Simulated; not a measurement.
# Calculations on C2H4S

## 1. Relaxation

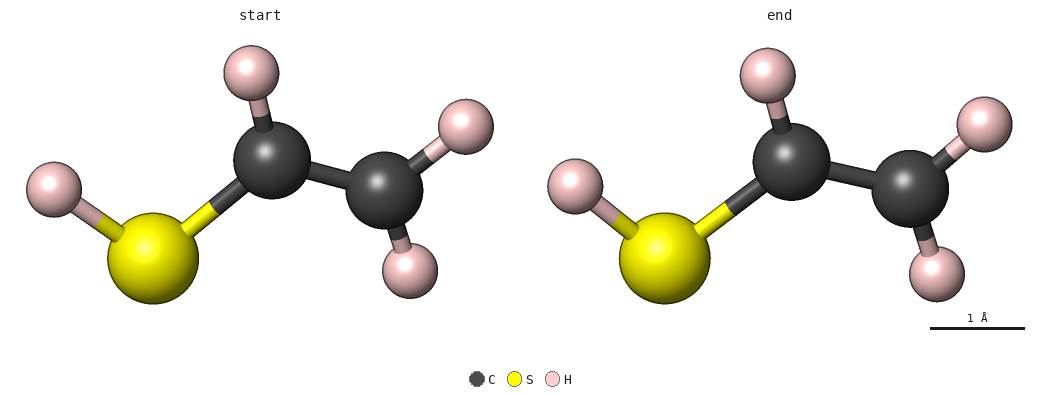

The structure of C2H4S before (left) and after (right) a relaxation, at one scale.

A ball-and-stick model, seen from a free direction.

The run was meant to prepare an end point of a later path (torsion) calculation, from a guessed geometry; whether the relaxed structure still is that end point isn't judged here.

Method: RKS PBE0/def2-SVP. Settings: no spin polarisation; force threshold 0.015 eV/Å; at most 40 steps.

Describe what moved and what it gained.

The energy falls by 7.85 kcal/mol in 5 geometry steps. Largest force component: 4.3 eV/Å at the start, 0.0044 eV/Å at the end. The S atom moves most after the best rigid fit: 0.091 Å. By element the largest moves are S 0.091 Å, H 0.087 Å, C 0.065 Å. Some distances before and after: C–H 1.030 → 1.094 Å, C–C 1.280 → 1.335 Å, H–S 1.401 → 1.348 Å, C–H 1.143 → 1.092 Å. Bond angles that change, for instance: C–C–S 119.2° → 123.8°, S–C–H 119.7° → 115.6°, H–C–H 114.3° → 117.6°. Cost: 20 s on 1 thread of Arm Neoverse N1 (shared host), peak memory 0.14 GiB.

## 2. Relaxation

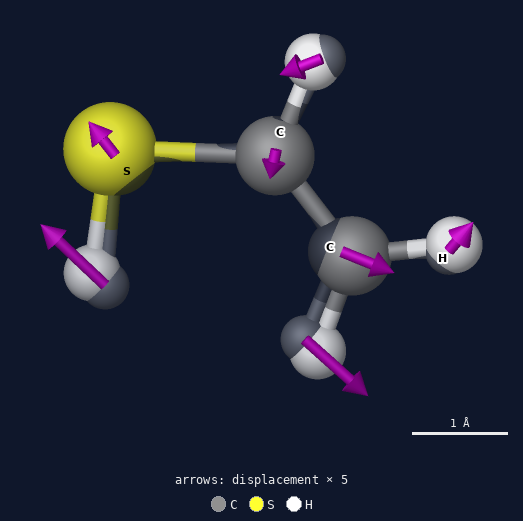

This is a relaxation of C₂H₄S. The starting structure is drawn faded, the final one solid; purple arrows show the displacements, 5 times their true length. The two geometries are superimposed by the best rigid fit.

A ball-and-stick model, seen at a tilt.

The run was meant to prepare an end point of a later path (torsion) calculation, from a guessed geometry; whether the relaxed structure still is that end point isn't judged here.

These are results of RKS PBE0/def2-SVP, not measurements.

Input file:
```yaml
crystal:
  periodic: [false, false, false]
  atoms:
    - { symbol: C, position_ang: [-0.9138, 0.2803, -0.5067] }
    - { symbol: C, position_ang: [0.2245, 0.1695, 0.0678] }
    - { symbol: S, position_ang: [0.7292, -1.3638, 0.6291] }
    - { symbol: H, position_ang: [-1.5722, -0.4953, -0.6649] }
    - { symbol: H, position_ang: [-1.2795, 1.2923, -0.8913] }
    - { symbol: H, position_ang: [0.8872, 1.042, 0.1938] }
    - { symbol: H, position_ang: [-0.4083, -2.09654, 0.26426] }
basis:
  gaussian: { orbitals: def2-SVP }
hamiltonian:
  xc: pbe0
relax:
  f_tol: 0.015
  max_steps: 40
```

Launched with:
```bash
dft run input.yaml --threads 1 --pin off --max-ram 2048MiB --backend cpu --events-out ev --progress --plain --runs-dir out
```

**Atoms of which element are displaced furthest, and by how much?**

Hydrogen: up to 0.19 Å, against 0.12 Å for carbon.

**What happened in the run?**

H7 moves most after the best rigid fit: 0.19 Å. Largest moves by element: H 0.19 Å, C 0.12 Å, S 0.09 Å. Near-neighbour distances that change, for instance: C1–H4 1.030 → 1.094 Å, C1–C2 1.280 → 1.336 Å, C1–H5 1.143 → 1.092 Å, S3–H7 1.401 → 1.351 Å. Bond angles that change, for instance: C1–C2–S3 119.2° → 128.7°, S3–C2–H6 119.7° → 110.9°, H4–C1–H5 114.3° → 117.5°. The energy falls by 10.2 kcal/mol in 5 geometry steps. The largest force component goes from 4.8 to 0.0091 eV/Å.

## 3. Path

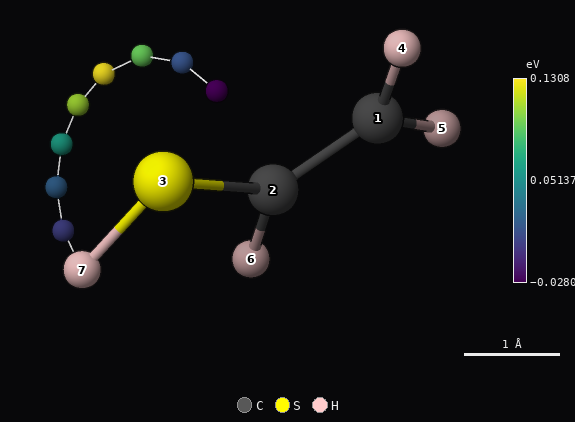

NEB run on C$_{2}$H$_{4}$S. Images are numbered from 0 (start) to 8 (end). The start is drawn whole; smaller spheres mark the moving atoms (H) in the later images, joined by lines and coloured by the energy of the image relative to the start. Style: ball-and-stick. Shown from a free direction.

All numbers below come from an electronic-structure code, RKS PBE0/def2-SVP. Run with 7 movable images; climbing image; force threshold 0.05 eV/Å; iteration limit 60; starting path by image-dependent pair potential.

What moves, how far, and at what cost in energy?

Answer. The motion is a rotation about the C2–S3 bond by about 180°. No bond forms or breaks between the ends. The energy climbs by 0.131 eV to image 5 and then falls by 0.159 eV, so the end point sits at −0.028 eV. The band is converged. At the top, the vibrational analysis gives one imaginary mode (256i cm⁻¹), as a transition state must have.

Cost: 2.2 min on 1 thread of Arm Neoverse N1, with other jobs on the host, peak memory 0.14 GiB.
